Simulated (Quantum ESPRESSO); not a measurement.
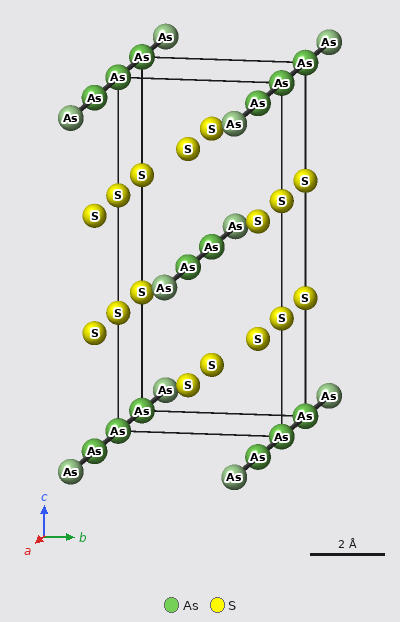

Fig. 1: The input geometry (ball-and-stick view of the cell 2 times as large as that of the calculation, set on its symmetry axes, repeated 2 × 1 × 1, seen slightly off an axis; neighbours outside the cell are drawn fainter). An atom can appear more than once, as a periodic image.

## Run report: AsS2, relaxation of cell and atoms (part 1 of 2)

The run: relaxation of cell and atoms of AsS2 (Immm, 3 atoms in the cell). Method and program: Kohn-Sham DFT of a periodic cell, PW91, PseudoDojo 0.4.1 SR PBE standard, no spin polarisation (Quantum ESPRESSO 7.5).

The structure was made by swapping elements on the sites of another compound; it need not be a known phase.

### The program's output
```
This program is part of the open-source Quantum ESPRESSO suite
     for quantum simulation of materials; please cite
         "P. Giannozzi et al., J. Phys.:Condens. Matter 21 395502 (2009);
         "P. Giannozzi et al., J. Phys.:Condens. Matter 29 465901 (2017);
         "P. Giannozzi et al., J. Chem. Phys. 152 154105 (2020);
          URL
     in publications or presentations arising from this work. More details at

     IMPORTANT: XC functional enforced from input :
     Exchange-correlation= PW91
                           (   1   4   2   2   0   0   0)
     Any further DFT definition will be discarded
     Please, verify this is what you really want

     Message from routine setup:
     using ibrav=0 with symmetry is DISCOURAGED, use correct ibrav instead

     G-vector sticks info
     --------------------
     sticks:   dense  smooth     PW     G-vecs:    dense   smooth      PW
     Sum        2607    2607    847                50875    50875    9475

     Using Slab Decomposition

     bravais-lattice index     =            0
     lattice parameter (alat)  =      10.6421  a.u.
     unit-cell volume          =     490.0827 (a.u.)^3
     number of atoms/cell      =            3
     number of atomic types    =            2
     number of electrons       =        27.00
     number of Kohn-Sham states=           21
     kinetic-energy cutoff     =      84.0000  Ry
     charge density cutoff     =     336.0000  Ry
     scf convergence threshold =      6.0E-10
     mixing beta               =       0.5000
     number of iterations used =            8  plain     mixing
     energy convergence thresh.=      1.0E-05
     force convergence thresh. =      4.0E-04
     press convergence thresh. =      3.0E-01
     Exchange-correlation= PW91
                           (   1   4   2   2   0   0   0)
     nstep                     =           40

     celldm(1)=  10.642060  celldm(2)=   0.000000  celldm(3)=   0.000000
     celldm(4)=   0.000000  celldm(5)=   0.000000  celldm(6)=   0.000000

     crystal axes: (cart. coord. in units of alat)
               a(1) = (  -0.290629   0.403065   0.867798 )
               a(2) = (   0.290629  -0.403065   0.867798 )
               a(3) = (   0.290629   0.403065  -0.867798 )

     reciprocal axes: (cart. coord. in units 2 pi/alat)
               b(1) = (  0.000000  1.240496  0.576171 )
               b(2) = (  1.720407 -0.000000  0.576171 )
               b(3) = (  1.720407  1.240496  0.000000 )

     PseudoPot. # 1 for As read from file:
     As.upf
     Pseudo is Norm-conserving + core correction, Zval = 15.0
     Generated using ONCVPSP code by D. R. Hamann
     Using radial grid of 1358 points,  6 beta functions with:
                l(1) =   0
                l(2) =   0
                l(3) =   1
                l(4) =   1
                l(5) =   2
                l(6) =   2

     PseudoPot. # 2 for S  read from file:
     S.upf
     Pseudo is Norm-conserving + core correction, Zval =  6.0
     Generated using ONCVPSP code by D. R. Hamann
     Using radial grid of 1146 points,  6 beta functions with:
                l(1) =   0
                l(2) =   0
                l(3) =   1
                l(4) =   1
                l(5) =   2
                l(6) =   2

     atomic species   valence    mass     pseudopotential
     As               15.00    74.92160     As( 1.00)
     S                 6.00    32.06000     S ( 1.00)

      8 Sym. Ops., with inversion, found

   Cartesian axes

     site n.     atom                  positions (alat units)
         1        As     tau(   1) = (   0.0000000   0.0000000   0.0000000  )
         2        S      tau(   2) = (  -0.0000000  -0.0000000   1.1559073  )
         3        S      tau(   3) = (   0.0000000   0.0000000   0.5796892  )

     number of k points=    18  Fermi-Dirac smearing, width (Ry)=  0.0147
                       cart. coord. in units 2pi/alat
        k(    1) = (   0.0000000   0.0000000   0.0000000), wk =   0.0312500
        k(    2) = (   0.4301017   0.3101240   0.0000000), wk =   0.1250000
        k(    3) = (  -0.8602034  -0.6202481   0.0000000), wk =   0.0625000
        k(    4) = (   0.4301017  -0.0000000   0.1440427), wk =   0.1250000
        k(    5) = (   0.8602034   0.3101240   0.1440427), wk =   0.2500000
        k(    6) = (  -0.4301017  -0.6202481   0.1440427), wk =   0.2500000
        k(    7) = (   0.0000000  -0.3101240   0.1440427), wk =   0.1250000
        k(    8) = (  -0.8602034   0.0000000  -0.2880854), wk =   0.0625000
        k(    9) = (  -0.4301017   0.3101240  -0.2880854), wk =   0.2500000
        k(   10) = (  -1.7204067  -0.6202481  -0.2880854), wk =   0.0625000
        k(   11) = (   0.8602034   0.6202481   0.2880854), wk =   0.0625000
        k(   12) = (   0.0000000   0.0000000   0.2880854), wk =   0.0625000
        k(   13) = (  -1.7204067  -0.3101240  -0.1440427), wk =   0.1250000
        k(   14) = (  -1.2903051   0.0000000  -0.1440427), wk =   0.1250000
        k(   15) = (   0.0000000   0.6202481   0.0000000), wk =   0.0625000
        k(   16) = (  -1.2903051  -0.3101240   0.0000000), wk =   0.1250000
        k(   17) = (  -0.8602034   0.0000000   0.0000000), wk =   0.0625000
        k(   18) = (  -1.7204067  -1.2404962  -0.5761708), wk =   0.0312500

     Dense  grid:    50875 G-vectors     FFT dimensions: (  64,  64,  64)

     Initial potential from superposition of free atoms

     starting charge      26.9997, renormalised to      27.0000
     Starting wfcs are   17 randomized atomic wfcs +    4 random wfcs

     Self-consistent Calculation

     iteration #  1     ecut=    84.00 Ry     beta= 0.50
     Davidson diagonalization with overlap
     ethr =  1.00E-02,  avg # of iterations =  6.5

     total energy              =    -256.09897161 Ry
     estimated scf accuracy    <       0.32296513 Ry

     iteration #  2     ecut=    84.00 Ry     beta= 0.50
     Davidson diagonalization with overlap
     ethr =  1.20E-03,  avg # of iterations =  2.5

     total energy              =    -256.08686729 Ry
     estimated scf accuracy    <       1.50682244 Ry

     iteration #  3     ecut=    84.00 Ry     beta= 0.50
     Davidson diagonalization with overlap
     ethr =  1.20E-03,  avg # of iterations =  1.9

     total energy              =    -256.26221774 Ry
     estimated scf accuracy    <       0.00423671 Ry

     iteration #  4     ecut=    84.00 Ry     beta= 0.50
     Davidson diagonalization with overlap
     ethr =  1.57E-05,  avg # of iterations =  8.3

     total energy              =    -256.26340024 Ry
     estimated scf accuracy    <       0.00050079 Ry

     iteration #  5     ecut=    84.00 Ry     beta= 0.50
     Davidson diagonalization with overlap
     c_bands:  1 eigenvalues not converged
     ethr =  1.85E-06,  avg # of iterations =  7.1

     total energy              =    -256.26350954 Ry
     estimated scf accuracy    <       0.00008037 Ry

     iteration #  6     ecut=    84.00 Ry     beta= 0.50
     Davidson diagonalization with overlap
     ethr =  2.98E-07,  avg # of iterations =  1.5

     total energy              =    -256.26351982 Ry
     estimated scf accuracy    <       0.00000309 Ry

     iteration #  7     ecut=    84.00 Ry     beta= 0.50
     Davidson diagonalization with overlap
     ethr =  1.15E-08,  avg # of iterations =  2.9

     total energy              =    -256.26352045 Ry
     estimated scf accuracy    <       0.00000031 Ry

     iteration #  8     ecut=    84.00 Ry     beta= 0.50
     Davidson diagonalization with overlap
     ethr =  1.13E-09,  avg # of iterations =  2.6

     total energy              =    -256.26352051 Ry
     estimated scf accuracy    <       0.00000013 Ry

     iteration #  9     ecut=    84.00 Ry     beta= 0.50
     Davidson diagonalization with overlap
     ethr =  4.85E-10,  avg # of iterations =  1.4

     total energy              =    -256.26352053 Ry
     estimated scf accuracy    <          7.1E-09 Ry

     iteration # 10     ecut=    84.00 Ry     beta= 0.50
     Davidson diagonalization with overlap
     ethr =  2.64E-11,  avg # of iterations =  3.3

     total energy              =    -256.26352053 Ry
     estimated scf accuracy    <          6.7E-10 Ry

[... 182 further cycles ...]
     iteration #  2     ecut=    84.00 Ry     beta= 0.50
     Davidson diagonalization with overlap
     ethr =  3.82E-04,  avg # of iterations =  2.3

     total energy              =    -256.37927785 Ry
     estimated scf accuracy    <       0.07663383 Ry

     iteration #  3     ecut=    84.00 Ry     beta= 0.50
     Davidson diagonalization with overlap
     ethr =  2.84E-04,  avg # of iterations =  1.6

     total energy              =    -256.39495259 Ry
     estimated scf accuracy    <       0.00183798 Ry

     iteration #  4     ecut=    84.00 Ry     beta= 0.50
     Davidson diagonalization with overlap
     ethr =  6.81E-06,  avg # of iterations =  3.4

     total energy              =    -256.39522814 Ry
     estimated scf accuracy    <       0.00017420 Ry

     iteration #  5     ecut=    84.00 Ry     beta= 0.50
     Davidson diagonalization with overlap
     ethr =  6.45E-07,  avg # of iterations =  3.1

     total energy              =    -256.39524140 Ry
     estimated scf accuracy    <       0.00000997 Ry

     iteration #  6     ecut=    84.00 Ry     beta= 0.50
     Davidson diagonalization with overlap
     ethr =  3.69E-08,  avg # of iterations =  2.6

     total energy              =    -256.39524395 Ry
     estimated scf accuracy    <       0.00000118 Ry

     iteration #  7     ecut=    84.00 Ry     beta= 0.50
     Davidson diagonalization with overlap
     ethr =  4.38E-09,  avg # of iterations =  2.0

     total energy              =    -256.39524420 Ry
     estimated scf accuracy    <       0.00000004 Ry

     iteration #  8     ecut=    84.00 Ry     beta= 0.50
     Davidson diagonalization with overlap
     ethr =  1.35E-10,  avg # of iterations =  3.3

     total energy              =    -256.39524421 Ry
     estimated scf accuracy    <          7.1E-09 Ry

     iteration #  9     ecut=    84.00 Ry     beta= 0.50
     Davidson diagonalization with overlap
     ethr =  2.63E-11,  avg # of iterations =  2.1

     total energy              =    -256.39524421 Ry
     estimated scf accuracy    <          2.3E-10 Ry

     iteration # 10     ecut=    84.00 Ry     beta= 0.50
     Davidson diagonalization with overlap
     ethr =  8.50E-13,  avg # of iterations =  3.7

     total energy              =    -256.39524421 Ry
     estimated scf accuracy    <          1.4E-11 Ry

     iteration # 11     ecut=    84.00 Ry     beta= 0.50
     Davidson diagonalization with overlap
     ethr =  1.00E-13,  avg # of iterations =  2.0

     End of self-consistent calculation

          k = 0.0000 0.0000 0.0000 (  4923 PWs)   bands (ev):

   -28.0368 -28.0171 -27.9906 -27.9883 -27.9882  -6.9588  -3.2337  -0.3617
     4.9417   6.0155   6.0231   7.3494   7.6576   7.6633  11.8376  13.0385
    13.0397  13.4554  15.5824  19.1252  20.2416

          k = 0.4203 0.4201 0.0000 (  4931 PWs)   bands (ev):

   -28.0294 -28.0202 -27.9896 -27.9896 -27.9878  -5.6239  -2.7110  -1.1222
     3.6426   3.8542   4.7590   5.9408   7.2096   9.7894  11.0588  11.7072
    12.4822  16.5848  18.5403  18.7576  18.8633

          k =-0.8406-0.8402-0.0000 (  4930 PWs)   bands (ev):

   -28.0237 -28.0220 -27.9909 -27.9908 -27.9851  -3.6687  -2.3534  -1.2668
     2.0597   2.5192   4.8110   5.4674   6.3588   7.1562   9.5770   9.7361
    12.1164  16.6912  17.7978  20.2969  21.9814

          k = 0.4203 0.0000 0.1404 (  4944 PWs)   bands (ev):
```

Cost: the PW91 cell relaxation behind this (3 atoms in its input) took 13 min of wall time on one thread of AMD EPYC 9R14 (Zen 4). Launch command: `OMP_NUM_THREADS=1 pw.x -in pw.in > pw.out`. The host was shared with other jobs.
